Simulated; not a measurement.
EuO: single-point calculation (part 1 of 2)

System: EuO (16 atoms in the cell).
Method: DFT PBE+U, scalar-relativistic, plane waves, PAW, Ueff = 3 eV on Eu f, spin-polarised.

The structure was built on a prototype by a generator; it need not be a known phase. It belongs to a series of runs on one base structure; here: all 8 sites taken by Eu. Figures and captions count atoms from 1; the log counts them from 0 in places.

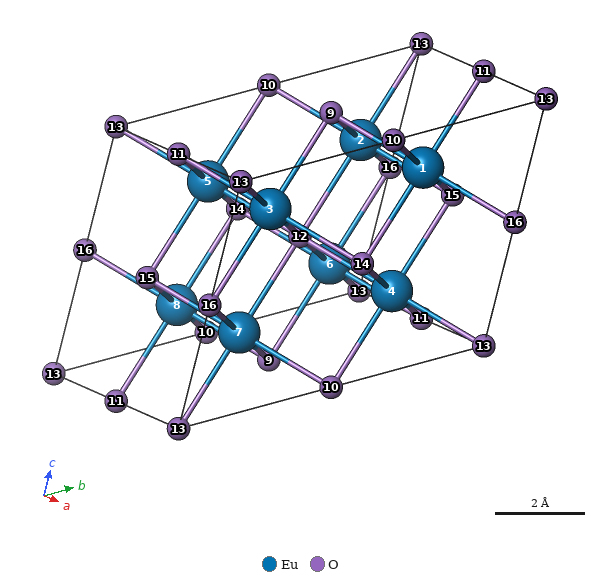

*The structure (ball-and-stick view of the cell of the calculation, seen slightly off an axis; atoms are numbered from 1 in the order of the input). An atom can appear more than once, as a periodic image.*

Input file:
```yaml
crystal:
  lattice:
    - [-5.1271790735, 5.1271790735, 0.0]
    - [-5.1271790735, 0.0, 5.1271790735]
    - [0.0, 5.1271790735, 5.1271790735]
  atoms:
    - { symbol: Eu, position: [0.75, 0.75, 0.75], spin: 7.37 }
    - { symbol: Eu, position: [0.25, 0.75, 0.75], spin: 7.37 }
    - { symbol: Eu, position: [0.75, 0.25, 0.75], spin: 7.37 }
    - { symbol: Eu, position: [0.75, 0.75, 0.25], spin: 7.37 }
    - { symbol: Eu, position: [0.25, 0.25, 0.75], spin: 7.37 }
    - { symbol: Eu, position: [0.25, 0.75, 0.25], spin: 7.37 }
    - { symbol: Eu, position: [0.75, 0.25, 0.25], spin: 7.37 }
    - { symbol: Eu, position: [0.25, 0.25, 0.25], spin: 7.37 }
    - { symbol: O, position: [0.5, 0.5, 0.0] }
    - { symbol: O, position: [0.0, 0.5, 0.0] }
    - { symbol: O, position: [0.5, 0.0, 0.0] }
    - { symbol: O, position: [0.5, 0.5, 0.5] }
    - { symbol: O, position: [0.0, 0.0, 0.0] }
    - { symbol: O, position: [0.0, 0.5, 0.5] }
    - { symbol: O, position: [0.5, 0.0, 0.5] }
    - { symbol: O, position: [0.0, 0.0, 0.5] }
basis:
  ecutwfc: 420
kpoints:
  mp_grid: { grid: [4, 4, 4] }
hamiltonian:
  xc: pbe
  hubbard: { sites: [{ species: Eu, l: f, u_eff: 3.0 }] }
scf:
  occupations: { method: gaussian, width: 0.05 }
  lower_state_search: "off"
output:
  forces: true
  stress: true
  eigenvalues: true
  populations: true
magnetization:
  spin_polarized: true
```

Run on 8 threads of Arm Neoverse V2, 24 GiB of memory available, shared host.

Launch command:
```bash
dft run input.yaml --threads 8 --pin off --max-ram 14336MiB --backend cpu --events-out ev --progress --plain --runs-dir out
```

What the program printed:
```
Eu: projections on atomic orbitals take those of the free atom [Kr 4d10] 4f7 5s2 5p6 5d0 6s2, of charge +0.00 (hamiltonian.pseudopotentials.projection_atoms); the dataset's partial waves leave at most 1.0e-3 of an orbital's norm unspanned inside its sphere
O: projections on atomic orbitals take those of the free atom [He] 2s2 2p4, of charge +0.00 (hamiltonian.pseudopotentials.projection_atoms); the dataset's partial waves leave at most 1.9e-8 of an orbital's norm unspanned inside its sphere
Engine: dft, aarch64-unknown-linux-gnu
Pseudopotentials: kind: paw
Pseudopotential: Eu, paw, valence charge 17, recommended cutoff 420 eV (normal), Eu.paw
Pseudopotential: O, paw, valence charge 6, recommended cutoff 420 eV (normal), O.paw
Functional definition: PBE
  parameter kappa = 0.804
  parameter beta = 0.06672455060314922
  exchange = pbe_x(kappa = kappa, mu = beta*pi^2/3)
  correlation = pbe_c(beta = beta)
Crystal: 16 atoms, lattice volume = 269.566 Å³
Basis set: ecut = 420 eV, 5209 PW (Γ), exchange–correlation on 100×100×100 points (8 copies of the dense FFT grid, shifted against one another)
Bands: 146, of which v1, the nominal top of the filled ones, is band 92 counted from 1 (91 counted from 0)
Symmetry: 384 space group operations
Space group: Fm-3m (ITA 225), of the structure as read, at distance tolerance 6.5e-5 Å
Magnetic group: BNS 225.116 (UNI 1618), of the structure as read, at distance tolerance 6.5e-5 Å
k-points: 8 of 64
Non-local potential: Eu, projectors of the file, l = 0: 3, l = 1: 2, l = 2: 2, l = 3: 3
Non-local potential: O, projectors of the file, l = 0: 2, l = 1: 2, l = 2: 1
PAW form: soft (Blöchl's): semilocal exchange-correlation on the pseudo side does not see the compensation charge
PAW one-centre angular grid: Eu, 590 points (default); XC on 64 Gauss nodes
PAW one-centre angular grid: O, 110 points (default); XC on 64 Gauss nodes
Initial density: superposition of atomic densities (chi_scale 0.1, normalization cell)
Starting moments: Σ|m| = 58.96 μB on 8 of 16 sites
Initial wavefunctions: pseudopotential atomic-orbital guess
Functional: x = pbe(κ = 0.804, μ = 0.2195149727645171), c = pbe(β = 0.06672455060314922)
SCF iter   1: F=—  HF=-74685.894715 eV  |F-HF|=—  |Δ(HF+E_count)|=         —  Δρ=3.36e-1 (↑3.36e-1 ↓2.65e-1)  dr2=5.54e1  dr2_m=2.14e2  M=56.000 μB ∫|m|=57.676 μB  β_m=1.00  ethr=3.10e-3  ⟨swp⟩=5.6  Hψ=8021  notcnv=0  defer=36
preconditioner: auto → Resta (q_TF=auto, 2.560 Å⁻¹)  ε∞=5.6  [insulator: Δε(μ)=0.633 eV  Ē_g=13.604 eV  σ=0.050 eV  W_gap=1.00  n_scr=64 (ndim 8)  ℏωp=29.3 eV  f_vac=0.000  D(μ)=0.00/eV (n_scr^D=0)  ε∞_Penn≈5.6]
spin=Collinear: Resta preconditioning applied to the charge; magnetization (m = ρ↑ − ρ↓) channel mixes plain (no charge-response kernel on spin).
SCF iter   2: F=—  HF=-74628.286439 eV  |F-HF|=—  |Δ(HF+E_count)|=    5.76e1  Δρ=5.89e-2 (↑5.89e-2 ↓3.31e-2)  dr2=1.07e1  dr2_m=3.59e0  M=56.000 μB ∫|m|=57.408 μB  β_m=1.00  ethr=3.10e-3  ⟨swp⟩=3.4  Hψ=5889  notcnv=0  defer=331
SCF iter   3: F=—  HF=-74649.553825 eV  |F-HF|=—  |Δ(HF+E_count)|=    2.13e1  Δρ=1.72e-2 (↑1.72e-2 ↓1.63e-2)  dr2=1.65e0  dr2_m=5.87e-2  M=56.000 μB ∫|m|=57.506 μB  β_m=1.00  ethr=3.10e-3  ⟨swp⟩=3.8  Hψ=5717  notcnv=0  defer=331
SCF iter   4: F=—  HF=-74670.450489 eV  |F-HF|=—  |Δ(HF+E_count)|=    2.09e1  Δρ=6.98e-3 (↑4.32e-3 ↓6.98e-3)  dr2=2.62e-1  dr2_m=3.57e-2  M=56.000 μB ∫|m|=57.551 μB  β_m=0.30  ethr=8.94e-4  ⟨swp⟩=3.4  Hψ=5029  notcnv=0  defer=319
SCF iter   5: F=—  HF=-74683.515980 eV  |F-HF|=—  |Δ(HF+E_count)|=    1.31e1  Δρ=7.40e-3 (↑6.21e-3 ↓7.40e-3)  dr2=2.66e-2  dr2_m=1.01e-1  M=56.000 μB ∫|m|=57.562 μB  β_m=0.30  ethr=1.42e-4  ⟨swp⟩=3.7  Hψ=5162  notcnv=0  defer=317
SCF iter   6: F=—  HF=-74688.556182 eV  |F-HF|=—  |Δ(HF+E_count)|=    5.04e0  Δρ=8.80e-3 (↑8.80e-3 ↓6.36e-3)  dr2=2.42e-2  dr2_m=1.37e-1  M=56.000 μB ∫|m|=57.557 μB  β_m=0.30  ethr=1.45e-5  ⟨swp⟩=3.5  Hψ=5335  notcnv=0  defer=321
SCF iter   7: F=—  HF=-74691.323103 eV  |F-HF|=—  |Δ(HF+E_count)|=    2.77e0  Δρ=5.76e-3 (↑5.09e-3 ↓5.76e-3)  dr2=1.33e-3  dr2_m=7.24e-2  M=56.000 μB ∫|m|=57.560 μB  β_m=0.30  ethr=1.32e-5  ⟨swp⟩=2.4  Hψ=4200  notcnv=0  defer=321
SCF iter   8: F=—  HF=-74692.526051 eV  |F-HF|=—  |Δ(HF+E_count)|=    1.20e0  Δρ=4.76e-3 (↑4.57e-3 ↓4.76e-3)  dr2=2.05e-4  dr2_m=5.37e-2  M=56.000 μB ∫|m|=57.573 μB  β_m=0.30  ethr=7.24e-7  ⟨swp⟩=3.2  Hψ=5381  notcnv=0  defer=321
SCF iter   9: F=—  HF=-74693.104603 eV  |F-HF|=—  |Δ(HF+E_count)|=   5.79e-1  Δρ=5.08e-3 (↑5.08e-3 ↓3.71e-3)  dr2=5.29e-3  dr2_m=4.73e-2  M=56.000 μB ∫|m|=57.583 μB  β_m=0.30  ethr=1.11e-7  ⟨swp⟩=3.7  Hψ=6589  notcnv=0  defer=321
Mixer restart at iter 9: flushing history
spin-set hold released at iteration 9 (site moments contracting): the magnetisation degrees of freedom join the quasi-Newton model from the next iteration; the mixer history was flushed
SCF iter  10: F=—  HF=-74693.386526 eV  |F-HF|=—  |Δ(HF+E_count)|=   2.82e-1  Δρ=3.06e-3 (↑2.73e-3 ↓3.06e-3)  dr2=4.00e-4  dr2_m=2.07e-2  M=56.000 μB ∫|m|=57.598 μB  β_m=0.65  ethr=1.11e-7  ⟨swp⟩=3.2  Hψ=6043  notcnv=0  defer=321
SCF iter  11: F=—  HF=-74693.710963 eV  |F-HF|=—  |Δ(HF+E_count)|=   3.24e-1  Δρ=7.19e-3 (↑7.19e-3 ↓6.27e-4)  dr2=1.00e-1  dr2_m=3.51e-2  M=56.000 μB ∫|m|=57.607 μB  β_m=0.46  ethr=1.11e-7  ⟨swp⟩=4.9  Hψ=7099  notcnv=0  defer=320
SCF iter  12: F=—  HF=-74693.679624 eV  |F-HF|=—  |Δ(HF+E_count)|=   3.13e-2  Δρ=1.01e-3 (↑1.01e-3 ↓6.00e-4)  dr2=3.64e-4  dr2_m=1.58e-3  M=56.000 μB ∫|m|=57.631 μB  β_m=0.73  ethr=1.11e-7  ⟨swp⟩=4.1  Hψ=6313  notcnv=0  defer=319
SCF iter  13: F=—  HF=-74693.680233 eV  |F-HF|=—  |Δ(HF+E_count)|=   6.09e-4  Δρ=4.01e-4 (↑4.01e-4 ↓1.93e-4)  dr2=3.11e-4  dr2_m=1.62e-4  M=56.000 μB ∫|m|=57.642 μB  β_m=0.85  ethr=1.11e-7  ⟨swp⟩=2.4  Hψ=3660  notcnv=0  defer=319
SCF iter  14: F=—  HF=-74693.680200 eV  |F-HF|=—  |Δ(HF+E_count)|=   3.29e-5  Δρ=1.60e-4 (↑1.60e-4 ↓9.64e-5)  dr2=1.36e-4  dr2_m=3.96e-6  M=56.000 μB ∫|m|=57.650 μB  β_m=0.64  ethr=1.11e-7  ⟨swp⟩=2.1  Hψ=3227  notcnv=0  defer=319
SCF iter  15: F=—  HF=-74693.680192 eV  |F-HF|=—  |Δ(HF+E_count)|=   8.02e-6  Δρ=2.17e-5 (↑2.17e-5 ↓1.98e-5)  dr2=3.61e-7  dr2_m=9.36e-7  M=56.000 μB ∫|m|=57.649 μB  β_m=0.82  ethr=7.40e-8  ⟨swp⟩=2.0  Hψ=2459  notcnv=0  defer=319
SCF iter  16: F=—  HF=-74693.679900 eV  |F-HF|=—  |Δ(HF+E_count)|=   2.93e-4  Δρ=4.44e-6 (↑4.44e-6 ↓4.23e-6)  dr2=1.29e-8  dr2_m=4.32e-8  M=56.000 μB ∫|m|=57.651 μB  β_m=0.88  ethr=5.43e-11  ⟨swp⟩=14.1  Hψ=13803  notcnv=0
SCF iter  17: F=-74693.679900 eV  HF=-74693.679900 eV  |F-HF|=1.11e-9  |Δ(HF+E_count)|=   3.96e-8  Δρ=1.92e-6 (↑1.92e-6 ↓5.17e-7)  dr2=7.70e-9  dr2_m=2.39e-9  M=56.000 μB ∫|m|=57.651 μB  ethr=7.00e-12  ⟨swp⟩=2.4  Hψ=6577  notcnv=0
SCF 1 converged in 17 iterations: F = -74693.679900 eV  dr2 = 7.70e-9
  greatest PAW one-centre occupation: 1.000 electrons in one spin orbital (limit 2), on the Eu atom at site 7 (counted from 0), in its partial waves of l = 0
```

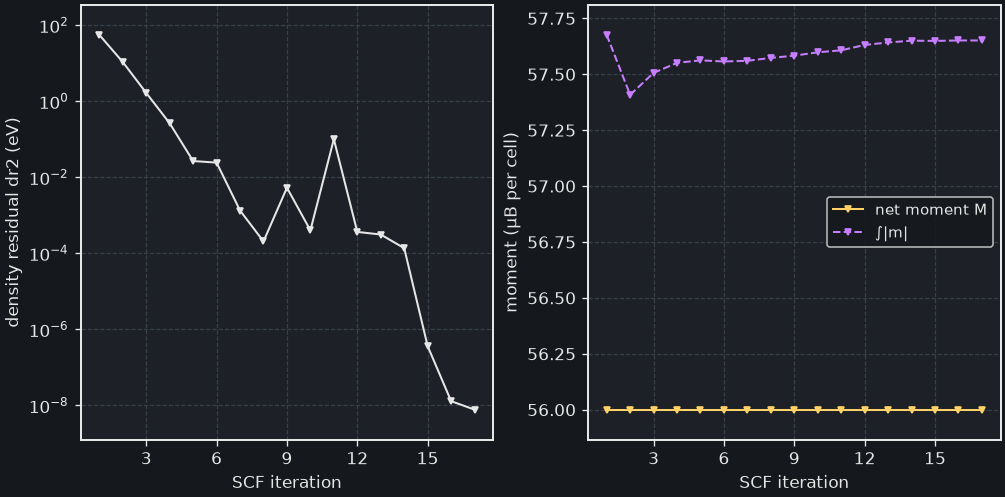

*Convergence of the self-consistent field: density residual dr2 and magnetic moment against the SCF iteration.*

The residual falls unevenly and jumps up by a factor of two or more 2 times on the way down. The net moment stays at 56.0 μB per cell.

```
SCF converged after 17 iterations
Magnetization: 56.0000 μB (120.0000 up, 64.0000 down)
Absolute magnetization: 57.6512 μB (∫|ρ↑−ρ↓|, with the PAW one-centre terms)
Spin contamination: 0.1254 ħ² per cell (⟨S²⟩ above its minimum at these occupations)
Per-site moments (μB) at R_I (Å): [(6.700206996785115, 1.0574806839093749), (6.700206996785115, 1.0574806839093749), (6.7002069967851146, 1.0574806839093749), (6.700206996785117, 1.0574806839093749), (6.700206996785117, 1.057480683909375), (6.700206996785118, 1.057480683909375), (6.700206996785118, 1.057480683909375), (6.700206996785118, 1.057480683909375), (-0.0882583879510243, 1.057480683909375), (-0.08825838795102488, 1.0574806839093749), (-0.08825838795102477, 1.0574806839093749), (-0.08825838795102436, 1.057480683909375), (-0.08825838795102474, 1.0574806839093749), (-0.08825838795102438, 1.057480683909375), (-0.08825838795102427, 1.057480683909375), (-0.08825838795102475, 1.0574806839093749)]
Free energy (F): -74693.679900 eV
Harris-Foulkes:  -74693.679900 eV  (|F-HF|=1.11e-9)
Internal energy: -74693.675325 eV  (E = F + TS)
E sigma→0 (E₀):  -74693.677612 eV
Entropy (-TS):   -0.004575 eV (-0.286 meV/atom)
Fermi energy:    13.579208 eV
--- Per-component energies (eV) ---
  E_band       = 503.352960
  E_kinetic    = 4236.586547
  E_local      = -15582.880776  (includes V_loc(G=0)·N_el)
  E_nonlocal   = 4172.979182
  E_hartree    = 6110.076858
  E_xc         = -2027.491671
  E_vxc        = -2401.792030  (∫ρ·V_xc dr)
  E_hubbard    = 1.774558  (on-site DFT+U / exact-exchange correction)
  E_vhub       = -79.271721  (the Hubbard potential's part of the band-sum identity)
  E_paw        = -52367.847845  (= ΣΔE_a)
  E_vpaw       = -2062.453377  (= ΣTr[D̂ρ^β])
  E_aug_tail   = 0.019218  (compensation charges beyond the density's cutoff)
  E_ewald      = -19236.891396
  E_smearing   = -0.004575  (= −TS)
  E_closure    = -0.000000  (closes the sum)
  Σ components = -74693.679900   (vs F -74693.679900, Δ=0.00e0)
--- Forces (eV/Å), atoms counted from 1 ---
  atom   1  Eu     0.00000000    -0.00000000    -0.00000000
  atom   2  Eu    -0.00000000    -0.00000000    -0.00000000
  atom   3  Eu    -0.00000000     0.00000000    -0.00000000
  atom   4  Eu    -0.00000000     0.00000000    -0.00000000
  atom   5  Eu     0.00000000    -0.00000000     0.00000000
  atom   6  Eu    -0.00000000    -0.00000000     0.00000000
  atom   7  Eu    -0.00000000    -0.00000000     0.00000000
  atom   8  Eu     0.00000000     0.00000000    -0.00000000
  atom   9  O     -0.00000000    -0.00000000    -0.00000000
  atom  10  O     -0.00000000     0.00000000    -0.00000000
  atom  11  O     -0.00000000    -0.00000000    -0.00000000
  atom  12  O     -0.00000000    -0.00000000    -0.00000000
  atom  13  O     -0.00000000     0.00000000     0.00000000
  atom  14  O     -0.00000000     0.00000000    -0.00000000
  atom  15  O     -0.00000000    -0.00000000    -0.00000000
  atom  16  O     -0.00000000     0.00000000     0.00000000
  max |Σ_I F_I| component: 5.82e-27 eV/Å
--- Stress (GPa, compression-positive) ---
       -0.034767      -0.000000      -0.000000
       -0.000000      -0.034767      -0.000000
       -0.000000      -0.000000      -0.034767
  P = ⅓ Tr σ = -0.0348 GPa (-0.348 kbar)
--- Band table (eV; the first three rows and the last of 16) ---
```

The PBE+U single point behind this (16 atoms in its input) took 13 s on 8 threads of Arm Neoverse V2. The machine was shared with other jobs. The program was a development build.
